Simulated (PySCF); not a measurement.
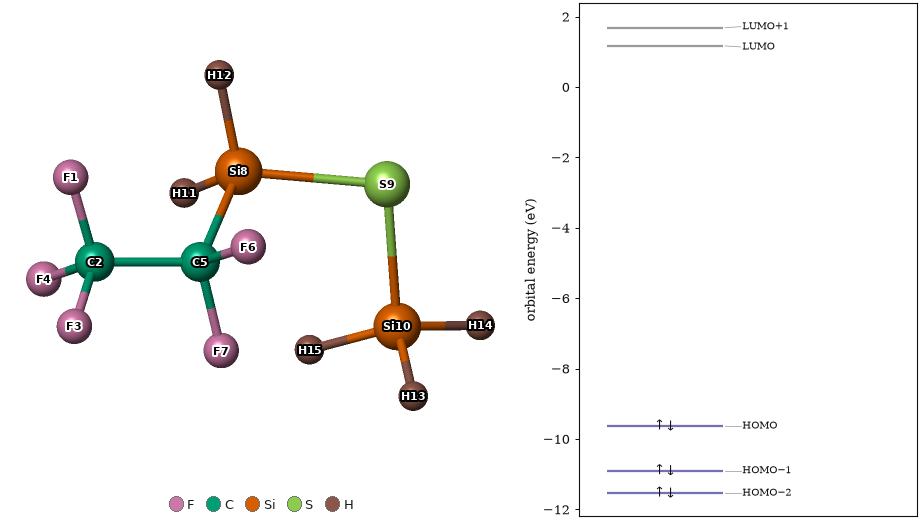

C₂H₅F₅SSi₂, SMILES FC(F)(F)C(F)(F)[SiH2]S[SiH3]. Kohn-Sham orbital energies near the frontier, ωB97X-D/def2-SVPD (IEF-PCM acetone) in PySCF 2.14.0, at a PBE0-D3(BJ)/def2-SVP geometry (no frequency check); empty levels in grey, levels within 0.03 eV side by side.

> Where do the frontier orbitals lie?

HOMO at −9.63 eV, LUMO at 1.17 eV, 10.80 eV apart.

> How far below the HOMO does the next level lie?

1.27 eV.

> List the levels with the atoms that carry most of them (a dash for levels above zero or within 0.03 eV of another, where shares mean little).

```csv
orbital,energy (eV),Löwdin shares
LUMO+1,1.69,–
LUMO,1.17,–
HOMO,−9.63,"S9 66 %, Si10 10 %, Si8 9 %"
HOMO−1,−10.90,"S9 50 %, Si10 13 %, Si8 10 %"
HOMO−2,−11.53,"Si10 23 %, Si8 18 %, S9 18 %"
```

Known limits of this run: one conformer of a flexible molecule; empty levels above zero depend strongly on the basis.

Timing: the TDDFT wB97X-D/def2-SVPD run behind this (15 atoms in its input) took 2.5 min on one thread of Arm Neoverse N1, with a peak memory of 1.2 GiB. The host was shared, so the time is rough.
